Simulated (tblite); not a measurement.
## Geometry relaxation of C₆H₉F (part 1 of 2)

C₆H₉F, computed with GFN2-xTB geometry optimisation, gas phase (tblite 0.8.0).

It belongs to a series of runs on one base structure; here: constitutional isomer.

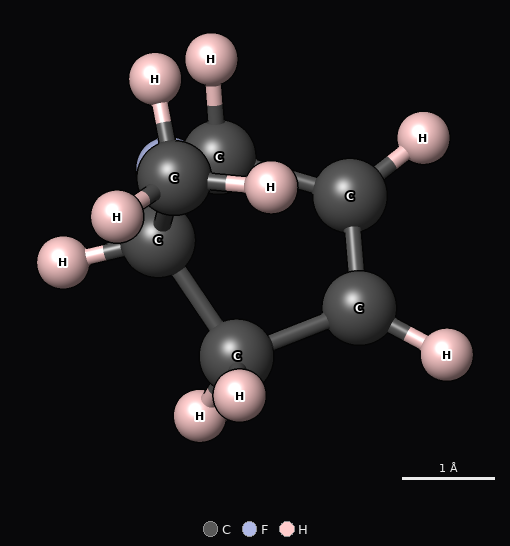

*The input geometry (ball-and-stick view, seen at a tilt).*

Bond lengths as drawn: C–C 1.33 to 1.54 Å, C–F 1.38 Å and C–H 1.08 to 1.13 Å.

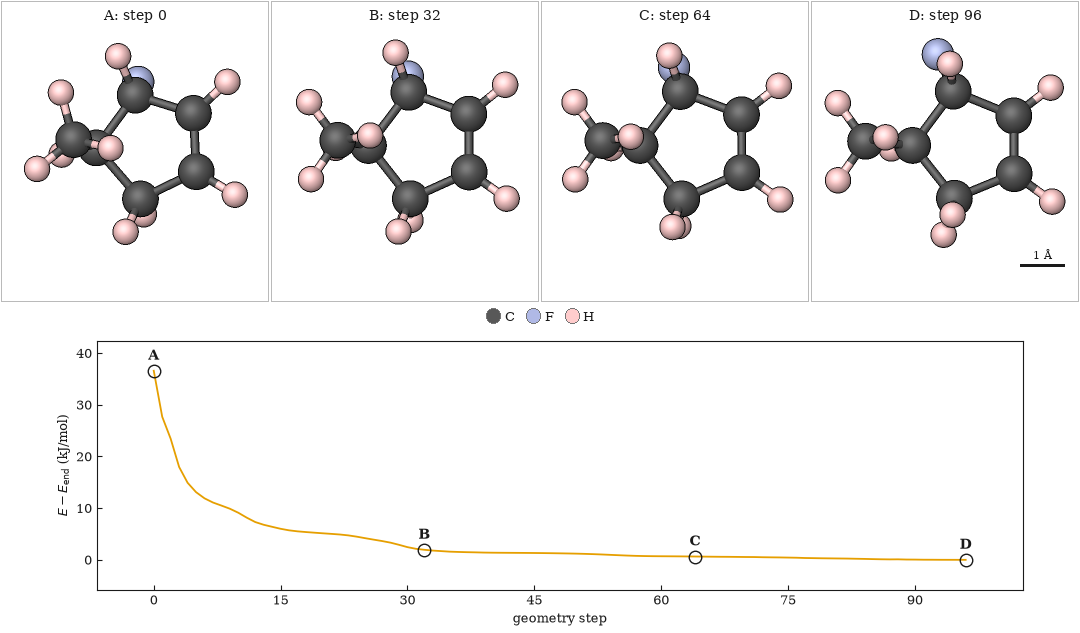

*Frames of the relaxation (ball-and-stick view, seen at a tilt) above the curves, on which the letters mark them (steps are counted from 0).*

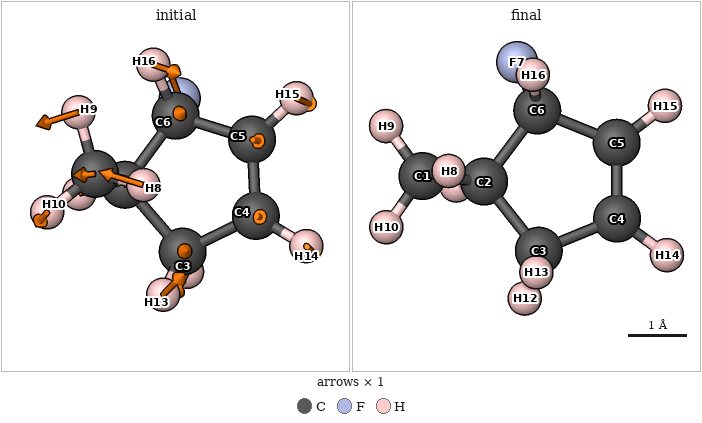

*Before (left) and after (right) the relaxation, at one scale (ball-and-stick view, seen at a tilt). The orange arrows give the displacements, at true length.*

The largest move after the best rigid fit is that of F7, 0.94 Å. By element the largest moves are F 0.94 Å, H 0.93 Å, C 0.46 Å. Among the contacts that change: C6–H16 1.131 → 1.099 Å, C2–C6 1.513 → 1.541 Å, C1–H8 1.106 → 1.089 Å, C4–H14 1.094 → 1.077 Å. Among the angles that change: H12–C3–H13 115.8° → 107.6°, C6–C2–H11 114.4° → 106.8°, C1–C2–C6 105.5° → 113.1°. After 96 geometry steps the energy has fallen by 36.6 kJ/mol. Largest force component: 1.1 eV/Å at the start, 0.006 eV/Å at the end. (Atoms are counted from 1 in the order of the input.)

The input that produced these results follows, with the program's output.

Input:
```
{"job": {"kind": "relax", "xc": "GFN2-xTB", "basis": "xTB"}, "charge": 0, "multiplicity": 1}
C     -1.438200    -0.839200    -0.094800
C     -0.414900     0.042400    -0.765900
C      0.984800    -0.590500    -0.729700
C      1.474100    -0.248200     0.634200
C      0.780300     0.770800     1.137100
C     -0.246300     1.235700     0.149100
F      0.158300     2.364700    -0.537200
H     -0.951600    -1.310400     0.779100
H     -2.250400    -0.178300     0.285400
H     -1.835800    -1.627100    -0.745700
H     -0.674100     0.295700    -1.794900
H      1.608100    -0.146800    -1.505100
H      0.830200    -1.681000    -0.804000
H      2.274100    -0.750800     1.185000
H      0.913300     1.243500     2.104400
H     -1.219500     1.428300     0.691400
```

The first line tells a small driver script what to run in tblite; the rest is the geometry in Å.

Launch command:
```bash
OMP_NUM_THREADS=1 python <driver script> task.json out
```

Output:
```
step      E/eV     max force
  0    -602.47203    1.392
  1    -602.56425    0.728
  2    -602.60840    0.648
  3    -602.66505    0.594
  4    -602.69668    0.437
  5    -602.71551    0.307
  6    -602.72790    0.322
  7    -602.73631    0.211
  8    -602.74244    0.181
  9    -602.74878    0.219
 10    -602.75686    0.296
 11    -602.76673    0.298
 12    -602.77549    0.247
 13    -602.78096    0.181
 14    -602.78503    0.146
 15    -602.78901    0.158
 16    -602.79211    0.120
 17    -602.79414    0.091
 18    -602.79556    0.087
 19    -602.79684    0.091
 20    -602.79806    0.080
 21    -602.79921    0.090
 22    -602.80046    0.120
 23    -602.80223    0.143
 24    -602.80480    0.130
 25    -602.80785    0.142
 26    -602.81077    0.145
 27    -602.81360    0.174
 28    -602.81685    0.202
 29    -602.82116    0.180
 30    -602.82582    0.144
 31    -602.82916    0.128
 32    -602.83114    0.096
 33    -602.83271    0.097
 34    -602.83379    0.119
 35    -602.83488    0.069
 36    -602.83545    0.047
 37    -602.83592    0.049
 38    -602.83625    0.049
 39    -602.83670    0.042
 40    -602.83695    0.031
 41    -602.83710    0.028
 42    -602.83721    0.025
 43    -602.83731    0.023
 44    -602.83742    0.025
 45    -602.83756    0.030
 46    -602.83774    0.034
 47    -602.83797    0.034
 48    -602.83823    0.041
 49    -602.83852    0.053
 50    -602.83887    0.060
 51    -602.83933    0.062
 52    -602.83988    0.059
 53    -602.84054    0.066
 54    -602.84130    0.072
 55    -602.84204    0.065
 56    -602.84273    0.054
 57    -602.84331    0.048
 58    -602.84370    0.041
 59    -602.84395    0.034
 60    -602.84409    0.033
 61    -602.84419    0.044
 62    -602.84431    0.026
 63    -602.84448    0.024
 64    -602.84461    0.028
 65    -602.84482    0.032
 66    -602.84500    0.029
 67    -602.84516    0.023
 68    -602.84525    0.044
 69    -602.84542    0.042
 70    -602.84561    0.030
 71    -602.84569    0.108
 72    -602.84606    0.052
 73    -602.84628    0.033
 74    -602.84647    0.092
 75    -602.84675    0.043
 76    -602.84704    0.027
 77    -602.84761    0.054
 78    -602.84787    0.033
 79    -602.84817    0.062
 80    -602.84836    0.038
 81    -602.84856    0.035
 82    -602.84875    0.043
 83    -602.84910    0.049
 84    -602.84941    0.055
 85    -602.84982    0.043
 86    -602.85016    0.045
 87    -602.85038    0.057
 88    -602.85026    0.049
 89    -602.85068    0.026
 90    -602.85078    0.022
 91    -602.85102    0.023
 92    -602.85108    0.021
 93    -602.85119    0.014
 94    -602.85123    0.012
 95    -602.85126    0.012
 96    -602.85127    0.008
```

Trajectory as extended XYZ (Å, eV, eV/Å), 14 of the 97 frames kept, from step=0 to step=96:
```
16
Properties=species:S:1:pos:R:3:forces:R:3 step=0 energy=-602.47203
C    -1.4382   -0.8392   -0.0948   -0.5130  -0.3150   0.5500
C    -0.4149    0.0424   -0.7659    0.5180   0.0770  -0.3820
C     0.9848   -0.5905   -0.7297   -0.5110  -1.0850   0.1220
C     1.4741   -0.2482    0.6342    0.2400   0.6090   0.8740
C     0.7803    0.7708    1.1371    0.5960  -0.0800   0.0970
C    -0.2463    1.2357    0.1491   -0.9990   0.4210   0.8730
F     0.1583    2.3647   -0.5372   -0.1430   0.0750   0.2210
H    -0.9516   -1.3104    0.7791   -0.4330   0.1300  -0.3330
H    -2.2504   -0.1783    0.2854    0.2240  -0.8790  -0.3920
H    -1.8358   -1.6271   -0.7457    0.0710   0.3320   0.1960
H    -0.6741    0.2957   -1.7949   -0.2470   0.1970   0.1300
H     1.6081   -0.1468   -1.5051    0.1480  -0.4170  -0.0020
H     0.8302   -1.6810   -0.8040    0.6310   0.3160  -0.4700
H     2.2741   -0.7508    1.1850   -0.3420   0.0990  -0.5390
H     0.9133    1.2435    2.1044   -0.0260  -0.0970  -0.3290
H    -1.2195    1.4283    0.6914    0.7870   0.6150  -0.6150
16
Properties=species:S:1:pos:R:3:forces:R:3 step=7 energy=-602.73631
C    -1.4539   -0.8626   -0.0907   -0.1460  -0.0790   0.0620
C    -0.4138    0.0436   -0.7461   -0.0580  -0.0160   0.0720
C     0.9698   -0.6292   -0.7110   -0.0060   0.0130   0.0380
C     1.4732   -0.2318    0.6462    0.0270   0.0090   0.0810
C     0.8023    0.7963    1.1456   -0.0250   0.0290   0.0300
C    -0.2574    1.2599    0.1795   -0.0070   0.0390   0.1600
F     0.1506    2.3977   -0.5050    0.1210  -0.0810  -0.0520
H    -1.0033   -1.3332    0.7857   -0.1540  -0.0130  -0.1110
H    -2.3063   -0.2722    0.2487   -0.0020  -0.1130  -0.0920
H    -1.8297   -1.6314   -0.7627    0.1680   0.0080  -0.0130
H    -0.7127    0.3373   -1.7512   -0.0550   0.0460  -0.0140
H     1.6306   -0.2308   -1.4820    0.0300   0.1050  -0.0470
H     0.9257   -1.7097   -0.8629   -0.0980   0.0540   0.1300
H     2.2817   -0.7554    1.1306   -0.0080   0.0600  -0.0460
H     0.9365    1.2723    2.1050    0.0990  -0.0200  -0.1850
H    -1.2009    1.5582    0.6589    0.1130  -0.0420  -0.0120
16
Properties=species:S:1:pos:R:3:forces:R:3 step=15 energy=-602.78901
C    -1.4821   -0.8932   -0.1123   -0.1200  -0.0880   0.0440
C    -0.4398    0.0493   -0.7085   -0.0510  -0.0210   0.0920
C     0.9448   -0.6184   -0.6906    0.0220  -0.0520   0.0390
C     1.4866   -0.2158    0.6464    0.0140  -0.0190   0.1020
C     0.8258    0.8090    1.1591    0.0160   0.0470   0.0390
C    -0.2464    1.2623    0.2082    0.0120   0.0800   0.1360
F     0.2252    2.3488   -0.5218   -0.0420   0.0670  -0.0560
H    -1.1004   -1.3766    0.7868    0.0430   0.0850  -0.0410
H    -2.3928   -0.3627    0.1630    0.0290   0.0270  -0.1080
H    -1.7435   -1.6683   -0.8279    0.0090  -0.0200  -0.0240
H    -0.7556    0.3748   -1.7009    0.0610  -0.0180  -0.0220
H     1.6006   -0.2160   -1.4630   -0.0140   0.0070  -0.1340
H     0.8921   -1.6979   -0.8123   -0.0350  -0.0670  -0.0370
H     2.3163   -0.7273    1.1017    0.0490   0.0190  -0.0180
H     1.0313    1.3255    2.0799   -0.0200  -0.0160  -0.0280
H    -1.1698    1.6154    0.6809    0.0260  -0.0300   0.0170
16
Properties=species:S:1:pos:R:3:forces:R:3 step=22 energy=-602.80046
C    -1.4975   -0.9007   -0.1263   -0.0190  -0.0270   0.0310
C    -0.4437    0.0478   -0.6847   -0.0290   0.0080  -0.0480
C     0.9383   -0.6247   -0.6760   -0.0100  -0.0310  -0.0210
C     1.4972   -0.2146    0.6535    0.0590   0.0460  -0.0410
C     0.8456    0.8187    1.1630    0.0150  -0.0040   0.0100
C    -0.2415    1.2645    0.2276   -0.0150   0.0140   0.0320
F     0.2122    2.3439   -0.5279   -0.0190   0.0380   0.0090
H    -1.1267   -1.3630    0.7853   -0.0570   0.0230   0.0700
H    -2.4249   -0.3780    0.0979    0.0170   0.0080  -0.0280
H    -1.7138   -1.6881   -0.8446    0.0100   0.0060  -0.0080
H    -0.7373    0.3774   -1.6797   -0.0150   0.0540  -0.1060
H     1.5649   -0.2272   -1.4780    0.0550  -0.0140   0.0140
H     0.8723   -1.7035   -0.8035    0.0110  -0.0560   0.0360
H     2.3457   -0.7093    1.0928    0.0060  -0.0090   0.0010
H     1.0563    1.3402    2.0783    0.0160  -0.0010   0.0090
H    -1.1546    1.6254    0.7109   -0.0250  -0.0550   0.0410
16
Properties=species:S:1:pos:R:3:forces:R:3 step=30 energy=-602.82582
C    -1.5304   -0.8883   -0.1657    0.0670   0.1050  -0.0010
C    -0.4377    0.0501   -0.6762    0.0740   0.0050  -0.0230
C     0.9399   -0.6508   -0.6644   -0.0610   0.0030  -0.0330
C     1.5495   -0.1865    0.6231    0.0250  -0.0420  -0.0870
C     0.9040    0.8441    1.1417    0.0150  -0.1350   0.0330
C    -0.2464    1.2499    0.2717   -0.0200  -0.0350  -0.0390
F     0.0890    2.3841   -0.4634   -0.0330   0.0120   0.0420
H    -1.2839   -1.2466    0.8333    0.0470  -0.0400  -0.0830
H    -2.4886   -0.3789   -0.1066   -0.0230   0.0500  -0.0640
H    -1.6322   -1.7349   -0.8411   -0.0070  -0.0140   0.0710
H    -0.6932    0.4160   -1.6753   -0.0230  -0.0470   0.0770
H     1.5603   -0.3279   -1.5094   -0.0730  -0.0550   0.1110
H     0.8476   -1.7387   -0.7081    0.0010   0.0860  -0.0070
H     2.4198   -0.6620    1.0381    0.0480  -0.0110   0.0120
H     1.1376    1.3538    2.0553    0.0400   0.1280   0.0420
H    -1.1429    1.5256    0.8356   -0.0780  -0.0100  -0.0510
```

Timing: the GFN2-xTB geometry optimisation behind this (16 atoms in its input) needed 0.83 s of wall time on one thread of Arm Neoverse N1, with a peak memory of 0.18 GiB. The host was shared, so the time is rough.
